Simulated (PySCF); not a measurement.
**Atomic calculation for Re**

- system: Re, configuration 1s2 2s2 2p6 3s2 3p6 3d10 4s2 4p6 4d10 4f14 5s2 5p6 5d5 6s1 6p1, multiplicity 8.
- method: unrestricted PBE0, x2c-TZVPPall plus 1 even-tempered diffuse shell per l, spin-free X2C-1e, Gaussian nucleus (PySCF)

Input:
```python
from pyscf import gto, scf, dft, mp, cc
import basis_set_exchange as bse
mol = gto.M(atom="Re 0 0 0", charge=0, spin=7, symmetry="D2h",
            basis=gto.basis.parse(bse.get_basis("x2c-TZVPPall", elements=["Re"], fmt="nwchem", augment_diffuse=1)),
            nucmod="G")
mf = dft.UKS(mol, xc="PBE0").sfx2c1e()
mf.irrep_nelec = {'Ag': (12, 9), 'B1g': (3, 2), 'B2g': (3, 2), 'B3g': (3, 2), 'Au': (1, 1), 'B1u': (6, 6), 'B2u': (7, 6), 'B3u': (6, 6)}
mf.kernel()
```

The script is an equivalent of what the driver set up; the driver started from orbitals of its own, so the log can be shorter than this script's would be, and it computed the properties (radii, ⟨L²⟩, response) afterwards. It held the occupations shell by shell, which the script's counts by irreducible representation don't always enforce.

Output (extracts):
```
damping factor = 0
level_shift factor = 0
DIIS = <class 'pyscf.scf.diis.CDIIS'>
diis_start_cycle = 1
diis_space = 10
diis_damp = 0
SCF conv_tol = 1e-09
SCF conv_tol_grad = None
number electrons alpha = 41  beta = 34
XC functionals = PBE0
    C. Adamo and V. Barone.,  J. Chem. Phys. 110, 6158 (1999)
    M. Ernzerhof and G. E. Scuseria.,  J. Chem. Phys. 110, 5029 (1999)
cycle= 1 E= -16693.2331849187  delta_E= -0.0182  |g|= 0.193  |ddm|= 0.354
cycle= 2 E= -16693.2327122793  delta_E= 0.000473  |g|= 0.189  |ddm|= 0.177
cycle= 3 E= -16693.2358322563  delta_E= -0.00312  |g|= 0.012  |ddm|= 0.0932
cycle= 4 E= -16693.2358635865  delta_E= -3.13e-05  |g|= 0.000492  |ddm|= 0.0156
cycle= 5 E= -16693.2358637612  delta_E= -1.75e-07  |g|= 4.59e-05  |ddm|= 0.00167
cycle= 6 E= -16693.2358637631  delta_E= -1.9e-09  |g|= 5.53e-06  |ddm|= 0.000257
cycle= 7 E= -16693.2358637632  delta_E= -6.18e-11  |g|= 5.49e-07  |ddm|= 2.56e-05
converged SCF energy = -16693.2358637632  <S^2> = 15.752192  2S+1 = 8.0005481
```

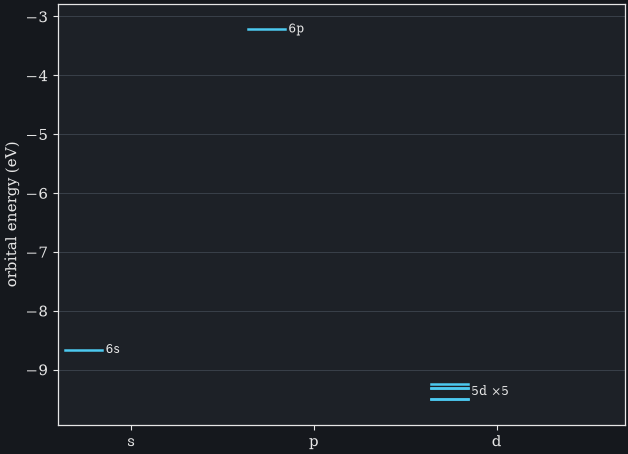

Figure 1. Orbital energies of the mean field, from the top down to −9.50 eV, by angular momentum, α spin at the left of each column and β at the right; ×n counts the orbitals under one label. The highest filled orbital is 6p α at −3.22 eV, the lowest empty one s β at −3.21 eV.

Key numbers:

| quantity | value |
| --- | --- |
| outcome | converged |
| total energy | −16693.2359 hartree |
| ⟨S²⟩ | 15.752 |
| ⟨L²⟩ | 2.01 |
| SCF iterations | 7 |
| hardware | 1 CPU thread, shared host |
| CPU time | 6.1 s (integrals apart) |

Remarks:

This is not the ground configuration of the species.
